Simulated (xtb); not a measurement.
# AlF3: molecular dynamics

System: AlF3, SMILES [F][Al]([F])[F].
Method: GFN1-xTB, GBSA solvent dmso (xtb 6.7.1).

The geometry comes from this level: GFN2-xTB.

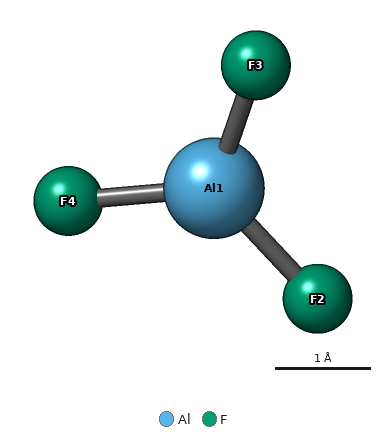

Fig. 1: The starting structure (ball-and-stick view, seen at a tilt; atoms are numbered from 1 in the order of the input). Sticks mark near contacts. Bond lengths as drawn: Al–F 1.63 Å.

**Input (mol.json)**
```
{
 "schema_name": "qcschema_molecule",
 "schema_version": 2,
 "symbols": [
  "Al",
  "F",
  "F",
  "F"
 ],
 "geometry": [
  -0.00037795,
  -0.00054802,
  -0.00238105,
  3.08184095,
  -0.05119268,
  0.02549241,
  -1.49579382,
  2.69473056,
  -0.03144504,
  -1.58566919,
  -2.64298986,
  0.00831479
 ],
 "molecular_charge": 0,
 "molecular_multiplicity": 1
}
```

**File xcontrol**
```
$md
   temp=700
   time=0.2
   step=1
   dump=10
   hmass=1
   shake=0
$scc
   broydamp=0.6
   guess=gasteiger
$end
```

Machine: 1 thread of Intel Xeon (Sapphire Rapids), 128 GiB of memory available, shared host.

Launched with:
```bash
xtb mol.json --gfn 1 --md --acc 0.01 --input xcontrol --gbsa dmso bar1M > out.txt
```

**Output**
```
* xtb version 6.7.1
   ID    Z sym.   atoms
    1   13 Al     1
    2    9 F      2-4

           -------------------------------------------------
          |                Calculation Setup                |
           -------------------------------------------------

          program call               : xtb mol.json --gfn 1 --md --acc 0.01 --input xcontrol --gbsa dmso bar1M
          coordinate file            : mol.json
          omp threads                :                     1

using D3 CN
 sum q :  0.6661338D-15
 point charge moment (au)
     X       Y       Z
   0.0013   0.0011  -0.0041  total (Debye):    0.011

           -------------------------------------------------
          |                 G F N 1 - x T B                 |
           -------------------------------------------------

      * Hamiltonian:
        H0-scaling (s, p, d)           1.850000    2.250000    2.000000
        zeta-weighting                 0.000000
      * Dispersion:
        s8                             2.400000
        a1                             0.630000
        a2                             5.000000
        s9                             0.000000
      * Repulsion:
        kExp                           1.500000
        rExp                           1.000000
      * Coulomb:
        alpha                          2.000000
        third order                    atomic
        anisotropic                    false
      * Halogen bond correction:
        rad-scale                      1.300000
        damping                        0.440000

      * Solvation model:               GBSA
        Solvent                        dmso
        Parameter file                 internal GFN1-xTB/GBSA
        Dielectric constant                4.7200E+01
        Reference state                gsolv [1 bar gas/1 M solution]
        Free energy shift                  1.3229E-02 Eh       8.3013E+00 kcal/mol
        Temperature                        7.0000E+02 K
        Density                            1.1000E+00 kg/L
        Solvent mass                       7.8130E+01 g/mol
        Interaction kernel             Still
        Born radius scaling (c1)           1.4775E+00
        Born radii integrator          GBOBC
        Born offset                        1.6583E-02 a0       3.1337E-02 AA
        H-bond correction              true
        Ion screening                  false
        Surface tension                    1.0000E-05 Eh       1.5569E+01 dyn/cm
        Grid points                               230 per atom

          ...................................................
          :                      SETUP                      :
          :.................................................:
          :  # basis functions                  22          :
          :  # atomic orbitals                  21          :
          :  # shells                            9          :
          :  # electrons                        24          :
          :  # halogen bonds                     0          :
          :  max. iterations                   250          :
          :  Hamiltonian                  GFN1-xTB          :
          :  restarted?                      false          :
          :  GBSA solvation                   true          :
          :  PC potential                    false          :
          :  electronic temp.          300.0000000     K    :
          :  accuracy                    0.0100000          :
          :  -> integral cutoff          0.4500000E+02      :
          :  -> integral neglect         0.1000000E-09      :
          :  -> SCF convergence          0.1000000E-07 Eh   :
          :  -> wf. convergence          0.2000000E-06 e    :
          :  Broyden damping             0.6000000          :
          :  net charge                          0          :
          :  unpaired electrons                  0          :
          ...................................................

 iter      E             dE          RMSdq      gap      omega  full diag
   1    -16.4747496 -0.164747E+02  0.886E+00    2.95       0.0  T
   2    -16.5452261 -0.704764E-01  0.909E+00    8.77       1.0  T
   3    -16.8185462 -0.273320E+00  0.446E+00    6.47       1.0  T
   4    -16.5869616  0.231585E+00  0.749E+00    3.16       1.0  T
   5    -16.8951400 -0.308178E+00  0.162E+00    5.53       1.0  T
   6    -16.9049608 -0.982079E-02  0.110E+00    5.33       1.0  T
   7    -16.9134845 -0.852373E-02  0.108E-01    4.89       1.0  T
   8    -16.9131261  0.358377E-03  0.248E-01    4.84       1.0  T
   9    -16.9135326 -0.406438E-03  0.647E-02    4.90       1.0  T
  10    -16.9135626 -0.300650E-04  0.252E-03    4.92      19.8  T
  11    -16.9135627 -0.365953E-07  0.348E-05    4.92    1437.6  T
  12    -16.9135627  0.230962E-10  0.602E-05    4.92     831.0  T
  13    -16.9135627 -0.162963E-10  0.340E-05    4.92    1469.9  T
  14    -16.9135627 -0.793321E-11  0.131E-06    4.92   38054.8  T
  15    -16.9135627 -0.142109E-13  0.256E-08    4.92  100000.0  T

   *** convergence criteria satisfied after 15 iterations ***

         #    Occupation            Energy/Eh            Energy/eV
      -------------------------------------------------------------
         1        2.0000           -0.8675226             -23.6065
       ...           ...                  ...                  ...
         6        2.0000           -0.5728980             -15.5893
         7        2.0000           -0.5718076             -15.5597
         8        2.0000           -0.5547410             -15.0953
         9        2.0000           -0.5546847             -15.0937
        10        2.0000           -0.5463881             -14.8680
        11        2.0000           -0.5463698             -14.8675
        12        2.0000           -0.5461448             -14.8614 (HOMO)
        13                         -0.3651650              -9.9366 (LUMO)
        14                         -0.0919715              -2.5027
        15                         -0.0853323              -2.3220
        16                         -0.0852868              -2.3208
        17                         -0.0556443              -1.5142
       ...                                ...                  ...
        21                          0.4306356              11.7182
      -------------------------------------------------------------
                  HL-Gap            0.1809798 Eh            4.9247 eV
             Fermi-level           -0.4556549 Eh          -12.3990 eV

 SCC (total)                   0 d,  0 h,  0 min,  0.003 sec
 SCC setup                      ...        0 min,  0.000 sec (  4.712%)
 Dispersion                     ...        0 min,  0.000 sec (  0.495%)
 classical contributions        ...        0 min,  0.000 sec (  0.263%)
 integral evaluation            ...        0 min,  0.001 sec ( 23.540%)
 iterations                     ...        0 min,  0.001 sec ( 38.929%)
 molecular gradient             ...        0 min,  0.001 sec ( 29.969%)
 printout                       ...        0 min,  0.000 sec (  1.871%)

         :::::::::::::::::::::::::::::::::::::::::::::::::::::
         ::                     SUMMARY                     ::
         :::::::::::::::::::::::::::::::::::::::::::::::::::::
         :: total energy             -16.885641008372 Eh    ::
         :: total w/o Gsasa/hb       -16.891084190634 Eh    ::
         :: gradient norm              0.010589202323 Eh/a0 ::
         :: HOMO-LUMO gap              4.924710275637 eV    ::
         ::.................................................::
         :: SCC energy               -16.913562660774 Eh    ::
         :: -> electrostatic           0.056059731498 Eh    ::
         :: -> Gsolv                   0.004643878870 Eh    ::
         ::    -> Gelec               -0.000799303392 Eh    ::
         ::    -> Gsasa               -0.007785773493 Eh    ::
         ::    -> Ghb                  0.000000000000 Eh    ::
         ::    -> Gshift               0.013228955755 Eh    ::
         :: repulsion energy           0.028435711640 Eh    ::
         :: dispersion energy         -0.000514059238 Eh    ::
         :: halogen bond corr.         0.000000000000 Eh    ::
         :: add. restraining           0.000000000000 Eh    ::
         :: total charge               0.000000000000 e     ::
         :::::::::::::::::::::::::::::::::::::::::::::::::::::

           -------------------------------------------------
          |                Property Printout                |
           -------------------------------------------------

    * Orbital Energies and Occupations

         #    Occupation            Energy/Eh            Energy/eV
      -------------------------------------------------------------
         1        2.0000           -0.8675226             -23.6065
         2        2.0000           -0.8674452             -23.6044
         3        2.0000           -0.8346863             -22.7130
         4        2.0000           -0.5923870             -16.1197
         5        2.0000           -0.5729245             -15.5901
         6        2.0000           -0.5728980             -15.5893
         7        2.0000           -0.5718076             -15.5597
         8        2.0000           -0.5547410             -15.0953
         9        2.0000           -0.5546847             -15.0937
        10        2.0000           -0.5463881             -14.8680
        11        2.0000           -0.5463698             -14.8675
        12        2.0000           -0.5461448             -14.8614 (HOMO)
        13                         -0.3651650              -9.9366 (LUMO)
        14                         -0.0919715              -2.5027
        15                         -0.0853323              -2.3220
        16                         -0.0852868              -2.3208
        17                         -0.0556443              -1.5142
        18                         -0.0218948              -0.5958
        19                         -0.0218740              -0.5952
        20                          0.4301481              11.7049
        21                          0.4306356              11.7182
      -------------------------------------------------------------
                  HL-Gap            0.1809798 Eh            4.9247 eV
             Fermi-level           -0.4556549 Eh          -12.3990 eV

  Mulliken/CM5 charges         n(s)   n(p)   n(d)
     1Al    0.84018  0.79139   0.697  0.951  0.512
     2F    -0.28012 -0.26387   1.776  5.504  0.000
     3F    -0.28009 -0.26383   1.776  5.504  0.000
     4F    -0.27997 -0.26368   1.776  5.504  0.000

Wiberg/Mayer (AO) data.
largest (>0.10) Wiberg bond orders for each atom

 ---------------------------------------------------------------------------
     #   Z sym  total        # sym  WBO       # sym  WBO       # sym  WBO
 ---------------------------------------------------------------------------
     1  13 Al   3.457 --     4 F    1.153     3 F    1.152     2 F    1.152
     2   9 F    1.250 --     1 Al   1.152
     3   9 F    1.250 --     1 Al   1.152
     4   9 F    1.250 --     1 Al   1.153
 ---------------------------------------------------------------------------

Topologies differ in total number of bonds
Writing topology from bond orders to xtbtopo.mol

 dipole moment from electron density (au)
     X       Y       Z
  -0.0011  -0.0015  -0.0051  total (Debye):    0.014

           -------------------------------------------------
          | TOTAL ENERGY              -16.885641008372 Eh   |
          | GRADIENT NORM               0.010589202323 Eh/α |
          | HOMO-LUMO GAP               4.924710275637 eV   |
           -------------------------------------------------
           -------------------------------------------------
          |               Molecular Dynamics                |
           -------------------------------------------------
 trajectories on xtb.trj or xtb.trj.<n>

 MD time /ps        :    0.20
 dt /fs             :    1.00
 SCC accuracy       :    2.00
 temperature /K     :  700.00
 max steps          :   200
 block length (av.) :  5000
 dumpstep(trj) /fs  :   10.00    10
 dumpstep(coords)/fs: 1000.00  1000
 H atoms mass (amu) :     1
 # deg. of freedom  :    12
 SHAKE off
 Berendsen THERMOSTAT on
         time (ps)    <Epot>      Ekin   <T>   T     Etot
      0    0.00      0.00000   0.0133    0.    0.   -16.87234
 average properties
 Epot               :  -16.797679865101134
 Epot (accurate SCC):  -16.881561924837406
 Ekin               :   5.0999557858857712E-003
 Etot               :  -16.792579909315251
 T                  :   268.40669712075328
 normal exit of md()

------------------------------------------------------------------------
------------------------------------------------------------------------
 total:
 *  cpu-time:     0 d,  0 h,  0 min,  0.426 sec
 * ratio c/w:     0.999 speedup
 SCF:
 *  cpu-time:     0 d,  0 h,  0 min,  0.003 sec
 * ratio c/w:     1.000 speedup
 MD:
 *  cpu-time:     0 d,  0 h,  0 min,  0.419 sec
 * ratio c/w:     0.999 speedup
```

**Standard error**
```
normal termination of xtb
```

**Trajectory as extended XYZ (Å, eV, eV/Å), 20 frames, from step=0 to step=19**
```
4
Properties=species:S:1:pos:R:3 step=0 time_fs=0.0 energy=-459.48170
Al   -0.0002   -0.0003   -0.0013
F     1.6308   -0.0271    0.0135
F    -0.7915    1.4260   -0.0166
F    -0.8391   -1.3986    0.0044
4
Properties=species:S:1:pos:R:3 step=1 time_fs=10.0 energy=-459.45321
Al   -0.0439    0.0147   -0.0019
F     1.5713   -0.0129    0.0209
F    -0.7196    1.4625   -0.0085
F    -0.7904   -1.4584    0.0130
4
Properties=species:S:1:pos:R:3 step=2 time_fs=20.0 energy=-459.41380
Al   -0.0863   -0.0011   -0.0070
F     1.5167   -0.0045    0.0228
F    -0.6597    1.5084   -0.0060
F    -0.7355   -1.4903    0.0158
4
Properties=species:S:1:pos:R:3 step=3 time_fs=30.0 energy=-459.33684
Al   -0.1270   -0.0213   -0.0113
F     1.4846    0.0012    0.0245
F    -0.6162    1.5523   -0.0039
F    -0.6893   -1.5112    0.0181
4
Properties=species:S:1:pos:R:3 step=4 time_fs=40.0 energy=-459.29955
Al   -0.1545   -0.0093   -0.0146
F     1.4716    0.0028    0.0259
F    -0.5863    1.5698   -0.0026
F    -0.6671   -1.5473    0.0201
4
Properties=species:S:1:pos:R:3 step=5 time_fs=50.0 energy=-459.26310
Al   -0.1603    0.0149   -0.0161
F     1.4658   -0.0006    0.0264
F    -0.5761    1.5674   -0.0022
F    -0.6633   -1.5759    0.0213
4
Properties=species:S:1:pos:R:3 step=6 time_fs=60.0 energy=-459.30009
Al   -0.1422    0.0119   -0.0151
F     1.4676   -0.0110    0.0259
F    -0.5978    1.5669   -0.0026
F    -0.6690   -1.5608    0.0208
4
Properties=species:S:1:pos:R:3 step=7 time_fs=70.0 energy=-459.35455
Al   -0.1139   -0.0106   -0.0117
F     1.4916   -0.0253    0.0246
F    -0.6451    1.5574   -0.0040
F    -0.6859   -1.5051    0.0186
4
Properties=species:S:1:pos:R:3 step=8 time_fs=80.0 energy=-459.42390
Al   -0.0787   -0.0034   -0.0070
F     1.5397   -0.0398    0.0229
F    -0.7014    1.5126   -0.0062
F    -0.7277   -1.4560    0.0159
4
Properties=species:S:1:pos:R:3 step=9 time_fs=90.0 energy=-459.46676
Al   -0.0287    0.0301   -0.0015
F     1.5951   -0.0527    0.0208
F    -0.7626    1.4453   -0.0089
F    -0.7928   -1.4233    0.0129
4
Properties=species:S:1:pos:R:3 step=10 time_fs=100.0 energy=-459.45957
Al    0.0307    0.0364    0.0049
F     1.6452   -0.0619    0.0182
F    -0.8357    1.3920   -0.0120
F    -0.8543   -1.3698    0.0095
4
Properties=species:S:1:pos:R:3 step=11 time_fs=110.0 energy=-459.41655
Al    0.0764    0.0138    0.0114
F     1.6916   -0.0672    0.0156
F    -0.9062    1.3473   -0.0151
F    -0.8951   -1.2877    0.0059
4
Properties=species:S:1:pos:R:3 step=12 time_fs=120.0 energy=-459.32347
Al    0.0978    0.0031    0.0171
F     1.7306   -0.0690    0.0131
F    -0.9461    1.2893   -0.0175
F    -0.9245   -1.2127    0.0027
4
Properties=species:S:1:pos:R:3 step=13 time_fs=130.0 energy=-459.26663
Al    0.1137    0.0226    0.0214
F     1.7473   -0.0673    0.0110
F    -0.9508    1.2317   -0.0188
F    -0.9592   -1.1845    0.0001
4
Properties=species:S:1:pos:R:3 step=14 time_fs=140.0 energy=-459.23057
Al    0.1286    0.0391    0.0246
F     1.7396   -0.0613    0.0093
F    -0.9407    1.2161   -0.0199
F    -0.9827   -1.1982   -0.0016
4
Properties=species:S:1:pos:R:3 step=15 time_fs=150.0 energy=-459.31372
Al    0.1198    0.0202    0.0265
F     1.7239   -0.0511    0.0079
F    -0.9268    1.2632   -0.0213
F    -0.9684   -1.2288   -0.0016
4
Properties=species:S:1:pos:R:3 step=16 time_fs=160.0 energy=-459.39694
Al    0.0717   -0.0134    0.0262
F     1.7080   -0.0391    0.0070
F    -0.8919    1.3365   -0.0217
F    -0.9190   -1.2664    0.0002
4
Properties=species:S:1:pos:R:3 step=17 time_fs=170.0 energy=-459.45122
Al    0.0177   -0.0165    0.0233
F     1.6680   -0.0265    0.0071
F    -0.8251    1.3971   -0.0203
F    -0.8692   -1.3351    0.0029
4
Properties=species:S:1:pos:R:3 step=18 time_fs=180.0 energy=-459.46858
Al   -0.0200    0.0106    0.0183
F     1.5968   -0.0144    0.0082
F    -0.7408    1.4404   -0.0175
F    -0.8287   -1.4291    0.0060
4
Properties=species:S:1:pos:R:3 step=19 time_fs=190.0 energy=-459.39925
Al   -0.0601    0.0132    0.0123
F     1.5274   -0.0040    0.0099
F    -0.6661    1.4936   -0.0144
F    -0.7771   -1.4963    0.0098
```

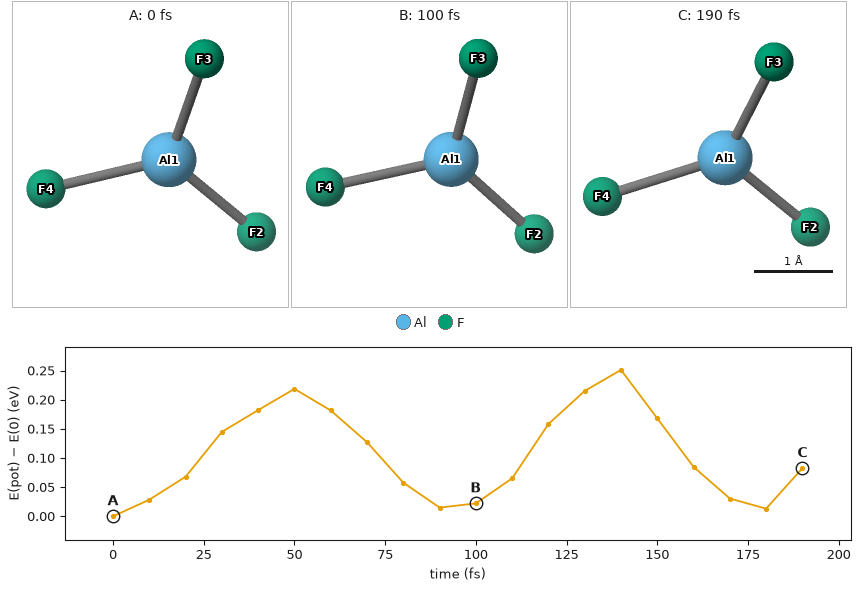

Fig. 2: Frames of the molecular dynamics (ball-and-stick, seen at a tilt) above the curves, on which the letters mark them. The trajectory kept here has 20 frames over 190 fs. The potential energy ends 0.082 eV above its first value. After an unweighted best fit of the last frame on the first, the root-mean-square displacement is 0.11 Å.

**Summary**

```csv
quantity,value
outcome,finished
trajectory,"20 frames kept, 190 fs"
electrons treated,24
potential energy (first step),−16.885641 hartree
dispersion energy (first step),−0.000514 hartree
solvation energy (first step),0.004644 hartree
basis functions (first step),22
peak memory,0.095 GiB
```

Settings chosen away from the usual ones: method = gfn1-xtb; task = md; x = {"md_temperature": 700, "md_time": 0.2, "time_step": 1, "md_dump": 10, "hydrogen_mass": 1, "shake": 0, "accuracy": 0.01, "broyden_damping": 0.6, "guess": "gasteiger"}; partner = base; sm = GBSA; solvent = dmso. So short a trajectory is not equilibrated.
